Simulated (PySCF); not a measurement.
**C₄H₂N₂: geometry relaxation**

C₄H₂N₂ (maleonitrile), computed with PBE0-D3(BJ)/def2-SVP geometry optimisation, gas phase (PySCF 2.14.0).

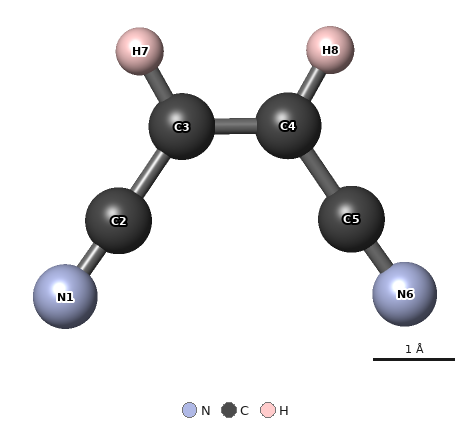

Fig. 1: The starting structure (ball-and-stick view, seen at a tilt; atoms are numbered from 1 in the order of the input). Bond lengths as drawn: C–C 1.34 to 1.42 Å, C–H 1.08 Å and C–N 1.16 Å.

**The input**
```
{"job": {"xc": "PBE0", "basis": "def2-SVP", "d3": "d3bj", "grid": 1, "kind": "geom"}, "charge": 0, "multiplicity": 1}
N      2.047969     1.607363     0.423881
C      1.432876     0.650605     0.202705
C      0.703719    -0.538411    -0.071021
C     -0.633504    -0.608213    -0.129022
C     -1.503173     0.497346     0.075355
N     -2.231150     1.383997     0.238276
H      1.292803    -1.433643    -0.240246
H     -1.109541    -1.559044    -0.344447
```

The first line tells a small driver script what to run in PySCF; the rest is the geometry in Å.

Launch command:
```bash
OMP_NUM_THREADS=1 python <driver script> task.json out
```

**Output**
```
step   0  E = -262.56135756  max force = 0.005602
step   1  E = -262.56152859  max force = 0.000841
step   2  E = -262.56153183  max force = 0.000085
optimisation converged
```

**Trajectory as extended XYZ (Å, eV, eV/Å), 3 frames, from step=0 to step=2**
```
8
Properties=species:S:1:pos:R:3:forces:R:3 step=0 energy=-7144.65845
N     2.0480    1.6074    0.4239    0.0505   0.0439   0.0069
C     1.4329    0.6506    0.2027   -0.0107   0.0665   0.0151
C     0.7037   -0.5384   -0.0710    0.2084   0.1807   0.0467
C    -0.6335   -0.6082   -0.1290   -0.2279   0.1538   0.0247
C    -1.5032    0.4974    0.0754    0.0049   0.0665   0.0150
N    -2.2311    1.3840    0.2383   -0.0609   0.0502   0.0078
H     1.2928   -1.4336   -0.2402    0.1601  -0.2735  -0.0517
H    -1.1095   -1.5590   -0.3444   -0.1244  -0.2881  -0.0644
8
Properties=species:S:1:pos:R:3:forces:R:3 step=1 energy=-7144.66311
N     2.0695    1.5985    0.3949   -0.0034  -0.0084  -0.0019
C     1.4409    0.6464    0.1889   -0.0136  -0.0227  -0.0049
C     0.7023   -0.5440   -0.0693    0.0055  -0.0117  -0.0055
C    -0.6430   -0.6043   -0.1191   -0.0041  -0.0100  -0.0027
C    -1.5019    0.5146    0.0818    0.0172  -0.0202  -0.0039
N    -2.2255    1.4065    0.2407    0.0066  -0.0097  -0.0019
H     1.2869   -1.4545   -0.2364   -0.0230   0.0395   0.0092
H    -1.1293   -1.5632   -0.3261    0.0149   0.0432   0.0116
8
Properties=species:S:1:pos:R:3:forces:R:3 step=2 energy=-7144.66320
N     2.0702    1.5962    0.3943    0.0016  -0.0003  -0.0002
C     1.4408    0.6448    0.1881    0.0006   0.0004  -0.0026
C     0.7017   -0.5443   -0.0700    0.0036   0.0013   0.0026
C    -0.6430   -0.6036   -0.1190   -0.0044  -0.0016   0.0009
C    -1.5008    0.5150    0.0817    0.0027   0.0026  -0.0003
N    -2.2242    1.4070    0.2406   -0.0017   0.0009  -0.0001
H     1.2852   -1.4542   -0.2360    0.0005  -0.0018  -0.0002
H    -1.1301   -1.5609   -0.3242   -0.0028  -0.0014  -0.0002
```

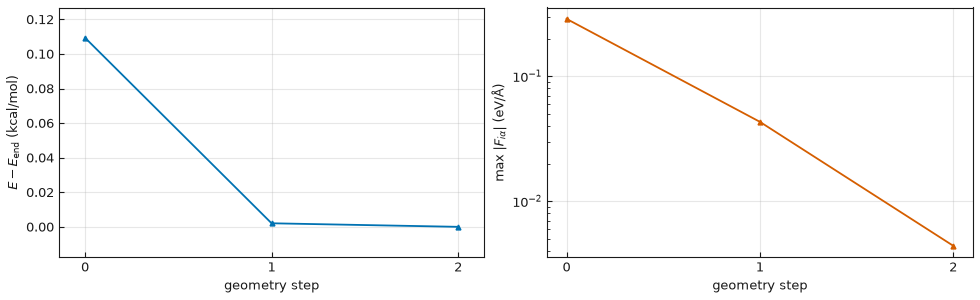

Fig. 2: Progress of the relaxation, step by step (steps are counted from 0). The energy falls by 0.11 kcal/mol in 2 geometry steps. Largest force component: 0.29 eV/Å at the start, 0.0044 eV/Å at the end. The largest moves after the best rigid fit, 0.010 Å, are those of H7 and H8. By element the largest moves are H 0.010 Å, N 0.007 Å, C 0.005 Å. Distances before and after: C3–H7 1.085 → 1.094 Å, C3–C4 1.340 → 1.347 Å. (Atoms are counted from 1 in the order of the input.)

**Results in brief**

- outcome: converged
- total energy: −262.561532 hartree
- dipole moment: 5.14 D
- point group: C2v
- hardware: 1 CPU thread, shared host
- wall time: 6.5 s
- peak memory: 0.39 GiB

Hardware used: one thread of Intel Xeon at 2.3 GHz. The machine was shared with other jobs.
